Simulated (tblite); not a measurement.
## Geometry relaxation, with input and output: C₅H₁₃PSSi (part 1 of 4)

C₅H₁₃PSSi, SMILES [SiH3]CP1CCSCC1, computed with GFN2-xTB geometry optimisation, gas phase (tblite 0.8.0).

It belongs to a series of runs on one base structure; here: tBu replaced by CH2SiH3.

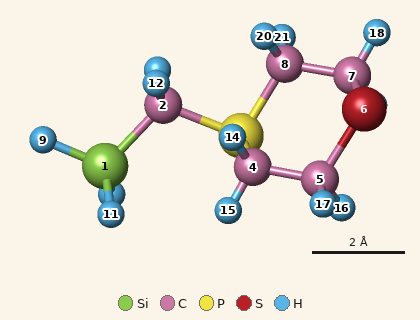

The structure as given in the input (ball-and-stick view, seen at a tilt; atoms are numbered from 1 in the order of the input). Bond lengths as drawn: C–C 1.53 Å, C–H 1.08 to 1.10 Å, C–P 1.84 to 1.86 Å, C–S 1.83 to 1.84 Å, C–Si 1.87 Å and H–Si 1.48 to 1.49 Å.

**Results in brief**

| quantity | value |
| --- | --- |
| outcome | converged |
| total energy | −675.4286 eV |
| hardware | 1 CPU thread, shared host |
| wall time | 0.83 s |
| peak memory | 0.18 GiB |

**Input**
```
{"job": {"kind": "relax", "xc": "GFN2-xTB", "basis": "xTB"}, "charge": 0, "multiplicity": 1}
Si     3.064800    -0.846800     0.669800
C      1.844200     0.453900     0.099700
P      0.156400     0.103000     0.749200
C     -0.466600    -1.122800    -0.504500
C     -1.986200    -1.294100    -0.445300
S     -2.884000     0.177900    -1.074800
C     -2.260700     1.429300     0.110800
C     -0.737000     1.592500     0.074800
H      4.414400    -0.530200     0.145900
H      3.145200    -0.908600     2.157600
H      2.674500    -2.187200     0.148300
H      1.837100     0.517200    -0.981300
H      2.165100     1.425600     0.501800
H     -0.138000    -0.856600    -1.509300
H     -0.007300    -2.087600    -0.261400
H     -2.343800    -1.521200     0.570000
H     -2.271700    -2.128400    -1.091500
H     -2.731400     2.373300    -0.154000
H     -2.614800     1.167300     1.124200
H     -0.407000     1.803600    -0.946200
H     -0.462100     2.456500     0.688600
```

The first line tells a small driver script what to run in tblite; the rest is the geometry in Å.

Run as:
```bash
OMP_NUM_THREADS=1 python <driver script> task.json out
```

**Output**
```
step      E/eV     max force
  0    -675.33349    1.286
  1    -675.37330    0.538
  2    -675.39250    0.259
  3    -675.39802    0.200
  4    -675.40478    0.195
  5    -675.40900    0.159
  6    -675.41210    0.147
  7    -675.41395    0.084
  8    -675.41548    0.086
  9    -675.41680    0.081
 10    -675.41788    0.072
 11    -675.41877    0.074
 12    -675.41969    0.070
 13    -675.42068    0.080
 14    -675.42155    0.078
 15    -675.42212    0.045
 16    -675.42246    0.034
 17    -675.42271    0.039
 18    -675.42289    0.039
 19    -675.42302    0.022
 20    -675.42312    0.031
 21    -675.42322    0.036
 22    -675.42334    0.031
 23    -675.42345    0.026
 24    -675.42354    0.020
 25    -675.42362    0.022
 26    -675.42368    0.025
 27    -675.42375    0.026
 28    -675.42381    0.024
 29    -675.42388    0.019
 30    -675.42394    0.016
 31    -675.42401    0.024
 32    -675.42408    0.033
 33    -675.42417    0.034
 34    -675.42424    0.024
 35    -675.42429    0.016
 36    -675.42435    0.027
 37    -675.42444    0.043
 38    -675.42455    0.051
 39    -675.42466    0.038
 40    -675.42473    0.014
 41    -675.42477    0.015
 42    -675.42481    0.027
 43    -675.42488    0.041
 44    -675.42498    0.043
 45    -675.42509    0.029
 46    -675.42519    0.025
 47    -675.42532    0.029
 48    -675.42547    0.043
 49    -675.42564    0.042
 50    -675.42582    0.030
 51    -675.42598    0.031
 52    -675.42614    0.033
 53    -675.42626    0.032
 54    -675.42634    0.018
 55    -675.42640    0.021
 56    -675.42646    0.029
 57    -675.42654    0.025
 58    -675.42662    0.020
 59    -675.42669    0.017
 60    -675.42675    0.026
 61    -675.42681    0.025
 62    -675.42685    0.018
 63    -675.42689    0.016
 64    -675.42693    0.020
 65    -675.42698    0.031
 66    -675.42704    0.029
 67    -675.42710    0.016
 68    -675.42713    0.011
 69    -675.42716    0.016
 70    -675.42719    0.024
 71    -675.42724    0.022
 72    -675.42729    0.020
 73    -675.42733    0.016
 74    -675.42737    0.017
 75    -675.42743    0.026
 76    -675.42750    0.026
 77    -675.42758    0.029
 78    -675.42765    0.022
 79    -675.42775    0.024
 80    -675.42786    0.030
 81    -675.42798    0.030
 82    -675.42809    0.033
 83    -675.42819    0.025
 84    -675.42828    0.031
 85    -675.42837    0.033
 86    -675.42846    0.021
 87    -675.42851    0.014
 88    -675.42854    0.013
 89    -675.42857    0.010
```

**Trajectory as extended XYZ (Å, eV, eV/Å), 39 of the 90 frames kept, from step=0 to step=89**
```
21
Properties=species:S:1:pos:R:3:forces:R:3 step=0 energy=-675.33349
Si    3.0648   -0.8468    0.6698    0.7260  -0.9530   0.4680
C     1.8442    0.4539    0.0997   -0.1180   0.4360   0.0510
P     0.1564    0.1030    0.7492   -0.3170   0.0430   0.3610
C    -0.4666   -1.1228   -0.5045   -0.0620  -0.1660   0.1680
C    -1.9862   -1.2941   -0.4453    0.1670   0.0190   0.0130
S    -2.8840    0.1779   -1.0748    0.3190  -0.0260   0.3200
C    -2.2607    1.4293    0.1108    0.2140  -0.0980   0.3930
C    -0.7370    1.5925    0.0748   -0.3010  -0.0020  -0.1290
H     4.4144   -0.5302    0.1459   -0.2890  -0.0020   0.0570
H     3.1452   -0.9086    2.1576   -0.1140   0.0640  -0.4930
H     2.6745   -2.1872    0.1483    0.0760   0.3760   0.1420
H     1.8371    0.5172   -0.9813   -0.0790   0.1240  -0.3080
H     2.1651    1.4256    0.5018   -0.1980  -0.1370  -0.0980
H    -0.1380   -0.8566   -1.5093   -0.0910   0.1460  -0.1460
H    -0.0073   -2.0876   -0.2614   -0.0020  -0.0120   0.0390
H    -2.3438   -1.5212    0.5700    0.1650   0.2220  -0.1970
H    -2.2717   -2.1284   -1.0915   -0.1290   0.1750  -0.0380
H    -2.7314    2.3733   -0.1540   -0.1250  -0.0140  -0.2120
H    -2.6148    1.1673    1.1242    0.1950  -0.1010  -0.3630
H    -0.4070    1.8036   -0.9462   -0.0190  -0.0630  -0.1010
H    -0.4621    2.4565    0.6886   -0.0180  -0.0320   0.0730
21
Properties=species:S:1:pos:R:3:forces:R:3 step=2 energy=-675.39250
Si    3.0851   -0.8738    0.6828   -0.0250   0.0520  -0.0710
C     1.8423    0.4590    0.1009    0.0530  -0.2530   0.0170
P     0.1460    0.1054    0.7611   -0.0380   0.0350   0.0470
C    -0.4669   -1.1268   -0.5007    0.0870   0.0100   0.0170
C    -1.9800   -1.2937   -0.4458    0.1000   0.0150  -0.0220
S    -2.8717    0.1773   -1.0628    0.1520   0.0200   0.1000
C    -2.2549    1.4300    0.1190    0.0070   0.0630  -0.0670
C    -0.7450    1.5933    0.0717    0.0620   0.0440  -0.0070
H     4.4053   -0.5301    0.1475   -0.0140   0.0120  -0.0150
H     3.1411   -0.9066    2.1422   -0.0520   0.0050   0.0010
H     2.6769   -2.1757    0.1530   -0.0010  -0.0260   0.0150
H     1.8336    0.5221   -0.9902   -0.0840   0.0620   0.0380
H     2.1585    1.4245    0.4996   -0.0990   0.0200  -0.0080
H    -0.1425   -0.8513   -1.5118   -0.0930   0.0840   0.0670
H    -0.0068   -2.0892   -0.2596    0.0340  -0.0450   0.0350
H    -2.3376   -1.5127    0.5640    0.0980   0.1220   0.0030
H    -2.2771   -2.1212   -1.0932   -0.1110   0.1200  -0.0570
H    -2.7353    2.3697   -0.1614   -0.0780  -0.0980  -0.1180
H    -2.6083    1.1620    1.1151    0.0780  -0.1280   0.0440
H    -0.4084    1.8007   -0.9499   -0.0570  -0.0730  -0.0320
H    -0.4632    2.4542    0.6906   -0.0210  -0.0400   0.0120
21
Properties=species:S:1:pos:R:3:forces:R:3 step=5 energy=-675.40900
Si    3.0894   -0.8782    0.6802   -0.0670   0.0540  -0.0350
C     1.8433    0.4433    0.1035   -0.1120   0.0970   0.0000
P     0.1409    0.1080    0.7689    0.0700  -0.0500  -0.0330
C    -0.4584   -1.1283   -0.4959    0.0050  -0.0110   0.0180
C    -1.9682   -1.2916   -0.4465   -0.0210   0.0250   0.0380
S    -2.8534    0.1793   -1.0533   -0.0210   0.0120  -0.1570
C    -2.2508    1.4333    0.1192    0.0130  -0.0520   0.0280
C    -0.7422    1.5967    0.0697    0.0200  -0.0220   0.0080
H     4.4028   -0.5282    0.1454    0.0660   0.0230  -0.0400
H     3.1337   -0.9054    2.1382   -0.0300  -0.0020   0.0460
H     2.6774   -2.1769    0.1556   -0.0040  -0.0940  -0.0140
H     1.8225    0.5289   -0.9874   -0.0660  -0.0370   0.0650
H     2.1441    1.4203    0.4970   -0.0460  -0.0930   0.0130
H    -0.1523   -0.8395   -1.5064    0.0400   0.0490   0.0240
H    -0.0019   -2.0936   -0.2557    0.0600   0.0160  -0.0100
H    -2.3241   -1.4971    0.5637    0.0480   0.0170   0.0760
H    -2.2905   -2.1051   -1.0999   -0.0130   0.0620  -0.0040
H    -2.7463    2.3591   -0.1768   -0.0400  -0.0370  -0.0080
H    -2.5963    1.1478    1.1151    0.0530   0.0000   0.0180
H    -0.4142    1.7921   -0.9557    0.0030  -0.0140  -0.0270
H    -0.4644    2.4518    0.6932    0.0410   0.0560  -0.0060
21
Properties=species:S:1:pos:R:3:forces:R:3 step=7 energy=-675.41395
Si    3.0864   -0.8760    0.6766    0.0200  -0.0610   0.0190
C     1.8373    0.4410    0.1044   -0.0570   0.0450   0.0000
P     0.1427    0.1061    0.7701   -0.0400  -0.0240   0.0310
C    -0.4548   -1.1292   -0.4935   -0.0330  -0.0020  -0.0130
C    -1.9650   -1.2890   -0.4446   -0.0370   0.0300   0.0210
S    -2.8472    0.1809   -1.0591    0.0090   0.0060  -0.0820
C    -2.2487    1.4318    0.1197    0.0060  -0.0410  -0.0110
C    -0.7394    1.5969    0.0695   -0.0170  -0.0120   0.0010
H     4.4054   -0.5261    0.1422   -0.0240   0.0060  -0.0090
H     3.1289   -0.9051    2.1394   -0.0280   0.0040  -0.0440
H     2.6774   -2.1831    0.1558    0.0210  -0.0020   0.0120
H     1.8139    0.5293   -0.9828   -0.0600  -0.0350  -0.0480
H     2.1361    1.4144    0.4975    0.0020   0.0230   0.0620
H    -0.1534   -0.8320   -1.5024    0.0690   0.0210   0.0050
H     0.0038   -2.0943   -0.2550    0.0440   0.0280  -0.0310
H    -2.3161   -1.4899    0.5686    0.0120   0.0060   0.0420
H    -2.2964   -2.0951   -1.1024    0.0240   0.0110   0.0380
H    -2.7527    2.3522   -0.1828    0.0080  -0.0340   0.0550
H    -2.5885    1.1422    1.1168    0.0230   0.0140  -0.0120
H    -0.4163    1.7879   -0.9592    0.0200   0.0000   0.0120
H    -0.4623    2.4539    0.6932    0.0390   0.0180  -0.0480
21
Properties=species:S:1:pos:R:3:forces:R:3 step=9 energy=-675.41680
Si    3.0850   -0.8775    0.6749    0.0020  -0.0140  -0.0150
C     1.8307    0.4422    0.1050    0.0480  -0.0520   0.0090
P     0.1410    0.1035    0.7725   -0.0700   0.0210   0.0350
C    -0.4548   -1.1294   -0.4932   -0.0010   0.0270  -0.0130
C    -1.9658   -1.2855   -0.4422    0.0090   0.0040  -0.0090
S    -2.8433    0.1823   -1.0682    0.0420   0.0040   0.0280
C    -2.2474    1.4281    0.1187   -0.0010   0.0000  -0.0330
C    -0.7387    1.5962    0.0696   -0.0040  -0.0010  -0.0090
H     4.4054   -0.5245    0.1396   -0.0640  -0.0050   0.0060
H     3.1243   -0.9047    2.1377   -0.0220   0.0020  -0.0410
H     2.6788   -2.1874    0.1566    0.0240   0.0170   0.0130
H     1.8046    0.5268   -0.9829   -0.0480  -0.0080  -0.0240
H     2.1318    1.4127    0.5022    0.0010   0.0390   0.0370
H    -0.1489   -0.8264   -1.4996    0.0390   0.0060   0.0080
H     0.0100   -2.0925   -0.2570    0.0030   0.0250  -0.0340
H    -2.3111   -1.4855    0.5743   -0.0140   0.0280  -0.0110
H    -2.2979   -2.0893   -1.1009    0.0120  -0.0410   0.0470
H    -2.7556    2.3462   -0.1818    0.0150   0.0020   0.0550
H    -2.5828    1.1399    1.1172   -0.0070  -0.0220  -0.0200
H    -0.4160    1.7854   -0.9601    0.0230  -0.0120   0.0240
H    -0.4584    2.4564    0.6896    0.0110  -0.0200  -0.0540
21
Properties=species:S:1:pos:R:3:forces:R:3 step=12 energy=-675.41969
Si    3.0827   -0.8800    0.6713   -0.0400   0.0240  -0.0110
C     1.8274    0.4399    0.1072   -0.0310   0.0110   0.0180
P     0.1338    0.1034    0.7782    0.0530   0.0130  -0.0100
C    -0.4540   -1.1262   -0.4934    0.0320   0.0170   0.0120
C    -1.9645   -1.2822   -0.4408    0.0340  -0.0220  -0.0130
S    -2.8349    0.1839   -1.0749   -0.0110  -0.0070   0.0080
C    -2.2456    1.4246    0.1159    0.0060   0.0270   0.0250
C    -0.7382    1.5948    0.0682    0.0160   0.0000  -0.0120
H     4.3984   -0.5231    0.1371   -0.0040   0.0080  -0.0160
H     3.1166   -0.9041    2.1317   -0.0100  -0.0030   0.0130
H     2.6831   -2.1910    0.1585    0.0040  -0.0240  -0.0130
H     1.7891    0.5236   -0.9830   -0.0110   0.0140   0.0680
H     2.1266    1.4122    0.5098   -0.0070  -0.0460  -0.0340
H    -0.1400   -0.8193   -1.4960   -0.0070   0.0180  -0.0040
H     0.0165   -2.0876   -0.2631   -0.0140   0.0020  -0.0060
H    -2.3075   -1.4766    0.5783   -0.0150   0.0370  -0.0300
H    -2.2983   -2.0892   -1.0934    0.0050  -0.0600   0.0300
H    -2.7574    2.3418   -0.1746   -0.0010   0.0510   0.0150
H    -2.5777    1.1337    1.1146   -0.0180  -0.0490  -0.0110
H    -0.4122    1.7809   -0.9595    0.0240  -0.0240  -0.0310
H    -0.4531    2.4573    0.6800   -0.0060   0.0120   0.0020
21
Properties=species:S:1:pos:R:3:forces:R:3 step=14 energy=-675.42155
Si    3.0780   -0.8801    0.6679   -0.0050  -0.0260   0.0250
C     1.8236    0.4377    0.1104   -0.0650   0.0420   0.0120
P     0.1319    0.1049    0.7820    0.0350  -0.0170   0.0030
C    -0.4507   -1.1221   -0.4928    0.0090  -0.0190   0.0030
C    -1.9605   -1.2817   -0.4413    0.0000   0.0000  -0.0050
S    -2.8293    0.1844   -1.0778   -0.0420  -0.0030  -0.0380
C    -2.2439    1.4247    0.1154    0.0040   0.0070   0.0240
C    -0.7365    1.5941    0.0660    0.0100   0.0100  -0.0020
H     4.3920   -0.5215    0.1341    0.0180   0.0160  -0.0250
H     3.1102   -0.9039    2.1280   -0.0050  -0.0040   0.0240
H     2.6868   -2.1949    0.1589   -0.0070  -0.0220  -0.0210
H     1.7770    0.5228   -0.9780    0.0130   0.0210   0.0230
H     2.1228    1.4092    0.5126    0.0150  -0.0170  -0.0260
H    -0.1342   -0.8128   -1.4938   -0.0230   0.0280  -0.0120
H     0.0197   -2.0838   -0.2682    0.0090  -0.0230   0.0190
H    -2.3067   -1.4669    0.5781    0.0030   0.0220  -0.0050
H    -2.2978   -2.0952   -1.0849    0.0250  -0.0250   0.0140
H    -2.7582    2.3434   -0.1674    0.0070   0.0290   0.0020
H    -2.5761    1.1248    1.1115   -0.0040  -0.0300  -0.0020
H    -0.4072    1.7753   -0.9613    0.0050  -0.0250  -0.0410
H    -0.4499    2.4585    0.6728   -0.0020   0.0360   0.0260
21
Properties=species:S:1:pos:R:3:forces:R:3 step=16 energy=-675.42246
Si    3.0752   -0.8811    0.6672    0.0140  -0.0230   0.0140
C     1.8194    0.4380    0.1127    0.0110  -0.0020   0.0030
P     0.1323    0.1050    0.7840   -0.0320  -0.0080   0.0100
C    -0.4486   -1.1211   -0.4926   -0.0100  -0.0170  -0.0060
C    -1.9586   -1.2815   -0.4420   -0.0140   0.0140  -0.0020
S    -2.8289    0.1846   -1.0807   -0.0130   0.0070  -0.0180
C    -2.2431    1.4253    0.1158   -0.0020  -0.0100  -0.0130
C    -0.7350    1.5944    0.0650   -0.0030   0.0090   0.0050
H     4.3895   -0.5200    0.1314   -0.0090   0.0090  -0.0120
H     3.1070   -0.9041    2.1277   -0.0020  -0.0060   0.0160
H     2.6881   -2.1979    0.1579   -0.0080  -0.0040  -0.0150
H     1.7721    0.5237   -0.9745    0.0130   0.0180  -0.0190
H     2.1221    1.4075    0.5127    0.0230   0.0250   0.0020
H    -0.1328   -0.8084   -1.4933   -0.0220   0.0150   0.0010
H     0.0215   -2.0833   -0.2696    0.0110  -0.0160   0.0150
H    -2.3063   -1.4610    0.5776    0.0090   0.0150   0.0090
H    -2.2959   -2.0998   -1.0799    0.0280  -0.0010   0.0050
H    -2.7579    2.3458   -0.1636    0.0160  -0.0050   0.0060
H    -2.5758    1.1187    1.1099    0.0080  -0.0120  -0.0060
H    -0.4047    1.7712   -0.9641   -0.0130  -0.0200  -0.0020
H    -0.4486    2.4607    0.6706   -0.0030   0.0140   0.0050
```

Hardware used: one thread of Arm Neoverse V1. The machine was shared with other jobs.
